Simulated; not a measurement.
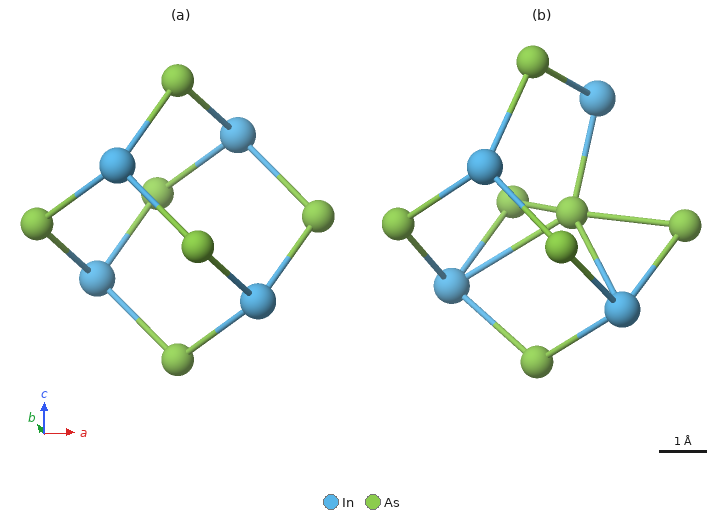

Left: perfect InAs. Right: the same region with one point defect, after relaxing the atoms in a supercell of 64 sites. The picture is a ball-and-stick view of the atoms within 3.8 Å of one point, seen from a free direction.

All numbers below come from DFT, PBEsol, PAW, plane waves. (plane-wave cutoff 420 eV; k-point mesh 1 × 1 × 1; mesh shifted by (0.25, 0.25, 0.25); collinear spin) Fermi-Dirac smearing of 0.01 eV. The axes drawn are those of the host's conventional cell.

Question: Which defect is it?

Answer: An extra arsenic atom is put between the host's atoms (an interstitial).

The charge state of the cell is 0.

Question: What does the relaxation do around it?

Answer: The As atom starts with 4 In at 2.63 to 2.64 Å, 6 As at 3.04 to 3.05 Å around its place and ends with 2 As at 2.49 to 2.50 Å, 1 In at 2.52 Å. Of the host's atoms, an indium atom moves furthest from its site, by 0.81 Å. The As atom itself moves 1.21 Å from where it was put. The cell's net moment is 1.00 μB.

The PBEsol relaxation behind this (65 atoms in its input) took 24 s of wall time on one NVIDIA GB200 GPU, with 8 threads of Arm Neoverse V2. The machine was shared, and the program was a development build.
